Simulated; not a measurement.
C₃H₃Na

Input file:

```
crystal:
  periodic: [false, false, false]
  atoms:
    - {symbol: C, position_ang: [-1.148657, -0.472695, -0.018817]}
    - {symbol: C, position_ang: [-0.718338, 0.349977, 0.967254]}
    - {symbol: C, position_ang: [-0.342844, 0.859822, 2.085678]}
    - {symbol: Na, position_ang: [-0.848214, -1.372206, 2.551483]}
    - {symbol: H, position_ang: [-2.186841, -0.450822, -0.348334]}
    - {symbol: H, position_ang: [-0.441472, -0.922914, -0.714652]}
    - {symbol: H, position_ang: [-0.031567, 1.888997, 2.236340]}
basis:
  gaussian:
    orbitals: def2-TZVPD
hamiltonian:
  xc: {name: PBE0}
output: {forces: true, orbitals: {seedname: orbitals}}
```

Launched as:

```sh
dft run input.yaml --threads 1 --pin off --max-ram 2610MiB --events-out events.jsonl --progress --plain --runs-dir runs
```

Geometry: B3LYP/6-31G*.

These are results of isolated molecule in a Gaussian basis; Kohn-Sham density functional theory, functional PBE0, not measurements.

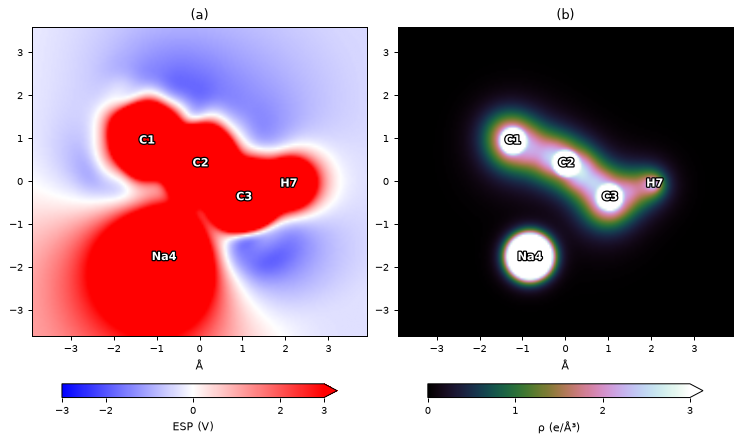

Figure 1. (a) molecular electrostatic potential; (b) total electron density on the plane of atoms C1, C2 and Na4.

What does the map show?

Answer. Atoms in the plane: C, Na and H.
C–C (1.29 Å): ρ at the midpoint is about 2.5 e/Å³.
C–Na (2.34 Å): the density is about 0.24 e/Å³ at the midpoint.
C–H (1.09 Å): ρ is about 2 e/Å³ halfway.
C–C (1.35 Å): ρ is about 2.2 e/Å³ halfway.
In this plane, outside the dense part of the molecule, the potential is most negative (−1.9 V) near C3.

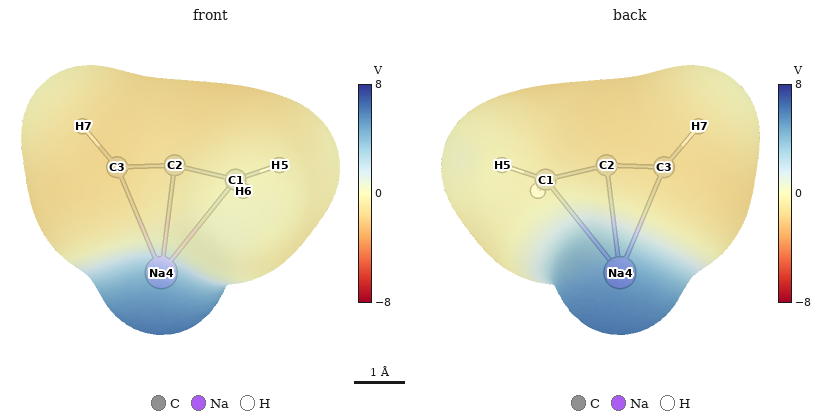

Figure 2. The electrostatic potential painted on the density surface at 0.002 e/bohr³, seen from the front and from behind; the colour scale runs from red (negative) to blue (positive).

Which sites attract a positive test charge, and which a negative one?

Answer. A positive charge is drawn to the negative regions and a negative charge to the positive ones. The most negative region (about −1.6 V, or −37 kcal/mol for a unit charge) lies over C1 and C2, the most positive (about +6.1 V, or +141 kcal/mol for a unit charge) over Na4.

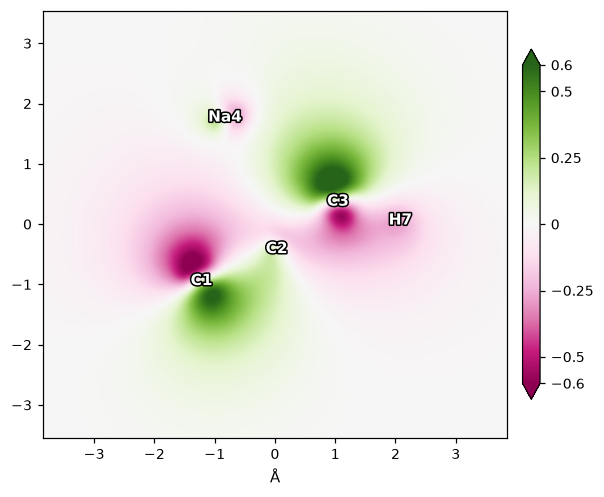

Figure 3. One frontier orbital on the plane of atoms C1, Na4 and C3 (values in Å⁻³ᐟ²; the overall sign is arbitrary).

Which orbital is it: HOMO or LUMO?

Answer. The HOMO, at −4.82 eV. By Hirshfeld shares it lies mainly on C3 (about 35 %), C1 (about 35 %), C2 (about 10 %) and Na4 (about 10 %).

Cost: the run behind this (7 atoms in its input) needed 4.8 s of wall time on one thread of Intel Xeon Platinum 8488C (Sapphire Rapids). The host was shared, so the time is rough. The program was a development build.
